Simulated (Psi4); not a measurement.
# SiNH₄ClO: excited-state calculation

- system: SiNH₄ClO, SMILES N[SiH](O)Cl
- method: TDA (PBE)/def2-TZVP, RKS (Psi4 1.11)

The geometry comes from this level: PBE0-D4/def2-TZVP.

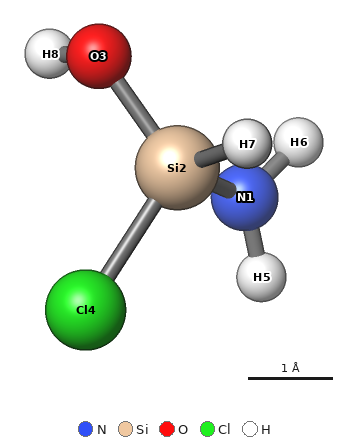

**Figure 1.** The structure as given in the input (ball-and-stick view, seen at a tilt; atoms are numbered from 1 in the order of the input).

The input (input.inp)
```python
memory 1600 mb

molecule {
  N     -0.749800     0.885600    -0.289000
  Si     0.524400    -0.226200    -0.115300
  O      0.551300    -0.861300     1.386900
  Cl     0.173100    -1.641600    -1.566900
  H     -1.217200     0.998000    -1.172700
  H     -0.806900     1.712400     0.283000
  H      1.896700     0.277200    -0.308600
  H     -0.279500    -1.201200     1.726700
  units angstrom
  symmetry c1
}

set basis def2-TZVP
set puream true
set scf_type df
set dft_radial_points 99
set dft_spherical_points 590
set save_jk true

from psi4.driver.procrouting.response.scf_response import tdscf_excitations
e, wfn = energy("pbe", return_wfn=True)
states = tdscf_excitations(wfn, states=5, tda=True)
print_variables()
```

Run on 1 thread of Intel Xeon @ 2.50GHz (Skylake/Cascade Lake), 189 GiB of memory available, shared host.

Launched with:
```bash
psi4 -n 1 input.inp input.out
```

The program's output
```
Psi4 1.11 release

   => Loading Basis Set <=

    Name: DEF2-TZVP
    Role: ORBITAL
    Keyword: BASIS

         ---------------------------------------------------------
                                   SCF
                              RKS Reference
                        1 Threads,   1525 MiB Core
         ---------------------------------------------------------

  ==> Geometry <==

    Molecular point group: c1
    Full point group: C1

    Geometry (in Angstrom), charge = 0, multiplicity = 1:

       Center              X                  Y                   Z               Mass
    ------------   -----------------  -----------------  -----------------  -----------------
         N           -0.941938212427     1.538429326716     0.116768640075    14.003074004430
         SI           0.332261787573     0.426629326716     0.290468640075    27.976926534650
         O            0.359161787573    -0.208470673284     1.792668640075    15.994914619570
         CL          -0.019038212427    -0.988770673284    -1.161131359925    34.968852682000
         H           -1.409338212427     1.650829326716    -0.766931359925     1.007825032230
         H           -0.999038212427     2.365229326716     0.688768640075     1.007825032230
         H            1.704561787573     0.930029326716     0.097168640075     1.007825032230
         H           -0.471638212427    -0.548370673284     2.132468640075     1.007825032230

  Running in c1 symmetry.

  Rotational constants: A =      0.21839  B =      0.11444  C =      0.08350 [cm^-1]
  Rotational constants: A =   6547.11981  B =   3430.81627  C =   2503.36191 [MHz]
  Nuclear repulsion =  228.759091773363366

  Charge       = 0
  Multiplicity = 1
  Electrons    = 50
  Nalpha       = 25
  Nbeta        = 25

  ==> Algorithm <==

  SCF Algorithm Type is DF.
  DIIS enabled.
  MOM disabled.
  Fractional occupation disabled.
  Guess Type is SAD.
  Energy threshold   = 1.00e-06
  Density threshold  = 1.00e-06
  Integral threshold = 1.00e-12

  ==> Primary Basis <==

  Basis Set: DEF2-TZVP
    Blend: DEF2-TZVP
    Number of shells: 64
    Number of basis functions: 160
    Number of Cartesian functions: 180
    Spherical Harmonics?: true
    Max angular momentum: 3

  ==> DFT Potential <==

   => LibXC <=

    Version 7.1.2

   => Composite Functional: PBE <=

    PBE GGA Exchange-Correlation Functional

    Deriv               =              1
    GGA                 =           TRUE
    Meta                =          FALSE

    Exchange Hybrid     =          FALSE
    MP2 Hybrid          =          FALSE

   => Exchange Functionals <=

    1.0000     XC_GGA_X_PBE

   => Correlation Functionals <=

    1.0000     XC_GGA_C_PBE

   => LibXC Density Thresholds  <==

    XC_GGA_C_PBE:  1.00E-12
    XC_GGA_X_PBE:  1.00E-15

   => Molecular Quadrature <=

    Radial Scheme          =       TREUTLER
    Pruning Scheme         =           NONE
    Nuclear Scheme         =       TREUTLER

    Blocking Scheme        =         OCTREE
    BS radius alpha        =              1
    Pruning alpha          =              1
    Radial Points          =             99
    Spherical Points       =            590
    Total Points           =         443230
    Total Blocks           =           3176
    Max Points             =            256
    Max Functions          =            154
    Weights Tolerance      =       1.00E-15

   => Loading Basis Set <=

    Name: (DEF2-TZVP AUX)
    Role: JKFIT
    Keyword: DF_BASIS_SCF

  ==> Integral Setup <==

  DFHelper Memory: AOs need 0.096 GiB; user supplied 0.096 GiB.
  SCF_SUBTYPE=INCORE selected. In-core MEM_DF algorithm will be used.
  Using in-core AOs.

  ==> MemDFJK: Density-Fitted J/K Matrices <==

    J tasked:                   Yes
    K tasked:                    No
    wK tasked:                   No
    Memory [MiB]:                98
    Algorithm:                 Core
    Schwarz Cutoff:           1E-12
    Mask sparsity (%):       3.1172
    Fitting Condition:        1E-10

   => Auxiliary Basis Set <=

  Basis Set: (DEF2-TZVP AUX)
    Blend: DEF2-UNIVERSAL-JKFIT
    Number of shells: 150
    Number of basis functions: 482
    Number of Cartesian functions: 576
    Spherical Harmonics?: true
    Max angular momentum: 4

  Cached 50.0% of DFT collocation blocks in 0.720 [GiB].

  Minimum eigenvalue in the overlap matrix is 1.9587040746E-03.
  Reciprocal condition number of the overlap matrix is 3.1034563842E-04.
    Using symmetric orthogonalization.

  ==> Pre-Iterations <==

  SCF Guess: Superposition of Atomic Densities via on-the-fly atomic UHF (no occupation information).

   -------------------------
    Irrep   Nso     Nmo
   -------------------------
     A        160     160
   -------------------------
    Total     160     160
   -------------------------

  ==> Iterations <==

                           Total Energy        Delta E     RMS |[F,P]|

   @DF-RKS iter SAD:  -881.41575785965983   -8.81416e+02   0.00000e+00
   @DF-RKS iter   1:  -881.22298121708195    1.92777e-01   7.87091e-03 DIIS/ADIIS
   @DF-RKS iter   2:  -879.33274898267712    1.89023e+00   1.39108e-02 DIIS/ADIIS
   @DF-RKS iter   3:  -881.77737086840057   -2.44462e+00   1.70833e-03 DIIS/ADIIS
   @DF-RKS iter   4:  -881.79442296670618   -1.70521e-02   1.20112e-03 DIIS/ADIIS
   @DF-RKS iter   5:  -881.80662777658279   -1.22048e-02   4.75327e-04 DIIS/ADIIS
   @DF-RKS iter   6:  -881.80895154361133   -2.32377e-03   8.62319e-05 DIIS
   @DF-RKS iter   7:  -881.80902876417429   -7.72206e-05   1.47018e-05 DIIS
   @DF-RKS iter   8:  -881.80903099702209   -2.23285e-06   7.76555e-06 DIIS
   @DF-RKS iter   9:  -881.80903179478719   -7.97765e-07   1.25251e-06 DIIS
   @DF-RKS iter  10:  -881.80903181488088   -2.00937e-08   2.77628e-07 DIIS
  Energy and wave function converged.

  ==> Post-Iterations <==

   Electrons on quadrature grid:
      Ntotal   =   50.0000001832 ; deviation = 1.832e-07

    Orbital Energies [Eh]
    ---------------------

    Doubly Occupied:

       1A   -100.644798     2A    -65.443470     3A    -18.759506
       4A    -13.974680     5A     -9.160740     6A     -6.980683
       7A     -6.975408     8A     -6.975168     9A     -5.084262
      10A     -3.496952    11A     -3.494198    12A     -3.492398
      13A     -0.929518    14A     -0.788824    15A     -0.742955
      16A     -0.517531    17A     -0.461702    18A     -0.441020
      19A     -0.374456    20A     -0.354324    21A     -0.316829
      22A     -0.300305    23A     -0.279969    24A     -0.278939
      25A     -0.238559

    Virtual:

      26A     -0.004360    27A      0.010978    28A      0.019048
      29A      0.057683    30A      0.061360    31A      0.070895
      32A      0.093238    33A      0.150657    34A      0.159594
      35A      0.168663    36A      0.198255    37A      0.214023
      38A      0.235484    39A      0.250901    40A      0.286120
      41A      0.305235    42A      0.320946    43A      0.331950
      44A      0.349531    45A      0.357621    46A      0.388566
      47A      0.430894    48A      0.441601    49A      0.443110
      50A      0.458091    51A      0.462580    52A      0.492329
      53A      0.506692    54A      0.535567    55A      0.552237
      56A      0.558939    57A      0.584373    58A      0.611794
      59A      0.637931    60A      0.673335    61A      0.722843
      62A      0.874643    63A      0.881347    64A      0.919821
      65A      0.938585    66A      0.959955    67A      0.978709
      68A      1.007538    69A      1.054483    70A      1.055733
      71A      1.108884    72A      1.136668    73A      1.189780
      74A      1.214481    75A      1.250455    76A      1.305404
      77A      1.340915    78A      1.373198    79A      1.394087
      80A      1.470280    81A      1.496705    82A      1.540414
      83A      1.552020    84A      1.612973    85A      1.632076
      86A      1.664378    87A      1.693227    88A      1.718715
      89A      1.755362    90A      1.772410    91A      1.779248
      92A      1.807969    93A      1.833436    94A      1.864717
      95A      1.871194    96A      1.950292    97A      1.974043
      98A      1.999286    99A      2.014529   100A      2.045964
     101A      2.080827   102A      2.087350   103A      2.140588
     104A      2.153336   105A      2.163267   106A      2.186881
     107A      2.227862   108A      2.240012   109A      2.247870
     110A      2.316564   111A      2.368966   112A      2.387980
     113A      2.396694   114A      2.475486   115A      2.509411
     116A      2.549241   117A      2.595383   118A      2.675742
     119A      2.676808   120A      2.821845   121A      2.835632
     122A      2.846490   123A      3.098727   124A      3.205606
     125A      3.304094   126A      3.730133   127A      3.982684
     128A      4.052441   129A      4.184559   130A      4.215959
     131A      4.339636   132A      4.561355   133A      4.642181
     134A      4.713017   135A      4.902475   136A      4.921758
     137A      5.024686   138A      5.042196   139A      5.078905
     140A      5.121394   141A      5.179255   142A      5.304918
     143A      5.347986   144A      5.581484   145A      6.047847
     146A      6.127169   147A      6.253295   148A      6.324005
     149A      6.386726   150A      6.466629   151A      6.523380
     152A      6.813860   153A      6.888559   154A     10.560572
     155A     10.572715   156A     10.732296   157A     11.556478
     158A     24.697248   159A     31.369235   160A     43.070939

    Final Occupation by Irrep:
              A
    DOCC [    25 ]
    NA   [    25 ]
    NB   [    25 ]

  @DF-RKS Final Energy:  -881.80903181488088

   => Energetics <=

    Nuclear Repulsion Energy =            228.7590917733633660
    One-Electron Energy =               -1673.4387973183745544
    Two-Electron Energy =                 628.6954809634129333
    DFT Exchange-Correlation Energy =     -65.8248072332827547
    Empirical Dispersion Energy =           0.0000000000000000
    VV10 Nonlocal Energy =                  0.0000000000000000
    Total Energy =                       -881.8090318148808819

Computation Completed

Properties will be evaluated at   0.000000,   0.000000,   0.000000 [a0]

Properties computed using the SCF density matrix

 Multipole Moments:

 ------------------------------------------------------------------------------------
     Multipole            Electronic (a.u.)      Nuclear  (a.u.)        Total (a.u.)
 ------------------------------------------------------------------------------------

 L = 1.  Multiply by 2.5417464519 to convert [e a0] to [Debye]
 Dipole X            :          0.4018492           -1.0728176           -0.6709684
 Dipole Y            :         -4.3269010            5.0317101            0.7048092
 Dipole Z            :         -2.8674897            3.0944870            0.2269973
 Magnitude           :                                                    0.9992409

 ------------------------------------------------------------------------------------

	total time  =         61 seconds =       1.02 minutes

******************************************************************************************
**********                               WARNING                                **********
**********       The names of excited state variables changed between 1.5       **********
**********     and 1.6. For a quick solution, remove the symmetry specifier     **********
**********   from the variable name. For full details, see 'Notes on Psivars'   **********
**********                        in the documentation.                         **********
******************************************************************************************

         ---------------------------------------------------------
                         TDSCF excitation energies
         ---------------------------------------------------------

  ==> Options <==

     Residual threshold  : 1.0000e-04
     Initial guess       : denominators
     Reference           : RHF
     Solver type         : TDA (Davidson)

  ==> Requested Excitations <==

      5 singlet states with A symmetry

  ==> Seeking the lowest 5 singlet states with A symmetry

                         Generalized Davidson Solver

  ==> Options <==

    Max number of iterations        = 60
    Eigenvector tolerance           = 1.0000e-04
    Max number of expansion vectors = 1000

  => Iterations <=
                           Max[D[value]]     Max[|R|]   # vectors
  DavidsonSolver iter   1:   2.79572e-01  6.90675e-02     20
  DavidsonSolver iter   2:   4.36753e-03  1.09897e-02     25
  DavidsonSolver iter   3:   9.05195e-05  2.06099e-03     30
  DavidsonSolver iter   4:   2.88778e-06  4.05616e-04     35
  DavidsonSolver iter   5:   9.26892e-08  5.82602e-05     39      Converged

******************************************************************************************
**********                               WARNING                                **********
**********  Length-gauge rotatory strengths are **NOT** gauge-origin invariant  **********
******************************************************************************************

                                    Excitation Energy         Total Energy        Oscillator Strength             Rotatory Strength
     #   Sym: GS->ES (Trans)        au              eV              au          au (length)    au (velocity)    au (length)    au (velocity)
    ---- -------------------- --------------- --------------- --------------- --------------- --------------- --------------- ---------------
     1        A->A (1 A)       0.24128         6.56564        -881.56775       0.0406          0.0335          0.0525          0.0445
     2        A->A (1 A)       0.25733         7.00225        -881.55170       0.0210          0.0155         -0.0436         -0.0480
     3        A->A (1 A)       0.26082         7.09716        -881.54822       0.0120          0.0024         -0.0041          0.0118
     4        A->A (1 A)       0.27714         7.54149        -881.53189       0.0051          0.0049         -0.0037          0.0103
     5        A->A (1 A)       0.27818         7.56953        -881.53086       0.0259          0.0106          0.0070          0.0068

Contributing excitations
Only contributions with abs(coeff) > 1.00e-01 will be printed:

Excited State    1 (1 A):   0.24128 au   188.84 nm f = 0.0406
  Sums of squares: Xssq =  1.000000e+00
     25a  ->  26a     0.984956 (97.014%)
     25a  ->  28a    -0.112721 ( 1.271%)

Excited State    2 (1 A):   0.25733 au   177.06 nm f = 0.0210
  Sums of squares: Xssq =  1.000000e+00
     25a  ->  26a    -0.120866 ( 1.461%)
     25a  ->  27a    -0.813740 (66.217%)
     25a  ->  28a    -0.553808 (30.670%)

Excited State    3 (1 A):   0.26082 au   174.70 nm f = 0.0120
  Sums of squares: Xssq =  1.000000e+00
     25a  ->  27a    -0.544587 (29.657%)
     25a  ->  28a     0.818425 (66.982%)

Excited State    4 (1 A):   0.27714 au   164.40 nm f = 0.0051
  Sums of squares: Xssq =  1.000000e+00
     23a  ->  26a     0.976834 (95.421%)
     24a  ->  26a    -0.183186 ( 3.356%)

Excited State    5 (1 A):   0.27818 au   163.79 nm f = 0.0259
  Sums of squares: Xssq =  1.000000e+00
     23a  ->  26a    -0.186738 ( 3.487%)
     23a  ->  27a     0.153068 ( 2.343%)
     24a  ->  26a    -0.953821 (90.977%)

******************************************************************************************
**********                               WARNING                                **********
**********       The names of excited state variables changed between 1.5       **********
**********     and 1.6. For a quick solution, remove the symmetry specifier     **********
**********   from the variable name. For full details, see 'Notes on Psivars'   **********
**********                        in the documentation.                         **********
******************************************************************************************

  Variable Map:
  ----------------------------------------------------------------------------
  "CURRENT ENERGY"              =>    -881.809031814881
  "CURRENT REFERENCE ENERGY"    =>    -881.809031814881
  "DD SOLVATION ENERGY"         =>       0.000000000000
  "DFT FUNCTIONAL TOTAL ENERGY" =>    -881.809031814881
  "DFT TOTAL ENERGY"            =>    -881.809031814881
  "DFT VV10 ENERGY"             =>       0.000000000000
  "DFT XC ENERGY"               =>     -65.824807233283
  "GRID ELECTRONS ALPHA"        =>      25.000000091593
  "GRID ELECTRONS BETA"         =>      25.000000091593
  "GRID ELECTRONS TOTAL"        =>      50.000000183186
  "NUCLEAR REPULSION ENERGY"    =>     228.759091773363
  "ONE-ELECTRON ENERGY"         =>   -1673.438797318375
  "PCM POLARIZATION ENERGY"     =>       0.000000000000
  "PE ENERGY"                   =>       0.000000000000
  "SCF ITERATION ENERGY"        =>    -881.809031814881
  "SCF ITERATIONS"              =>      10.000000000000
  "SCF TOTAL ENERGY"            =>    -881.809031814881
  "TWO-ELECTRON ENERGY"         =>     628.695480963413
  "XC GRID RADIAL POINTS"       =>      99.000000000000
  "XC GRID SPHERICAL POINTS"    =>     590.000000000000
  "XC GRID TOTAL POINTS"        =>  443230.000000000000

  Array Variable Map:
  ----------------------------------------------------------------------------
  "CURRENT DIPOLE"              =>      -0.670968386999 ... 0.226997272453 1 by 3
  "SCF DIPOLE"                  =>      -0.670968386999 ... 0.226997272453 1 by 3
  "SCF TOTAL ENERGIES"          =>    -881.415757859660 ... -881.809031814881 1 by 11

    Psi4 run time: 0:03:03.02
```

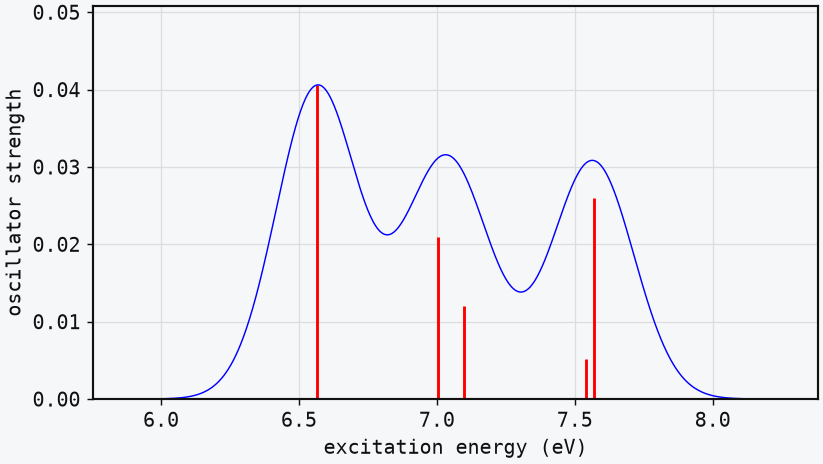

**Figure 2.** Computed excitations as sticks (degenerate states added up, dark ones marked on the axis), with a Gaussian envelope of 0.35 eV full width at half maximum, scaled to the tallest. Of the 5 states the lowest lies at 6.57 eV (f = 0.041); the strongest line is at 6.57 eV, or 189 nm (f = 0.041).

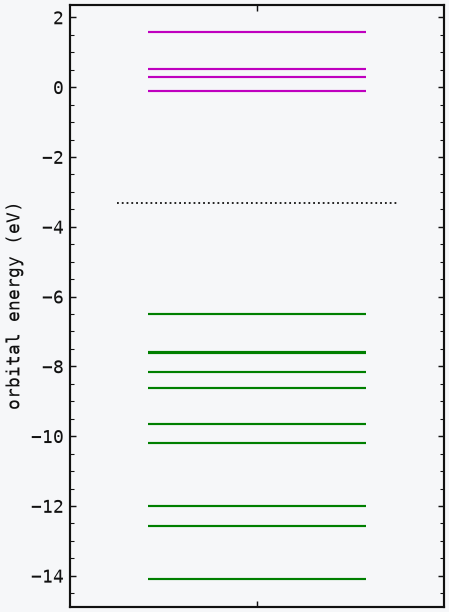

**Figure 3.** Orbital energies near the frontier; the dotted line parts filled from empty levels, and levels within 0.02 eV of each other stand side by side. Highest filled −6.49 eV, lowest empty −0.12 eV, 6.37 eV apart.

Summary

```tsv
quantity	value
outcome	converged
total energy	−881.809032 hartree
basis functions	160
HOMO	−6.49 eV
LUMO	−0.12 eV
dipole moment	2.54 D
lowest excitation	6.57 eV
wall time	3.1 min
peak memory	1.1 GiB
```
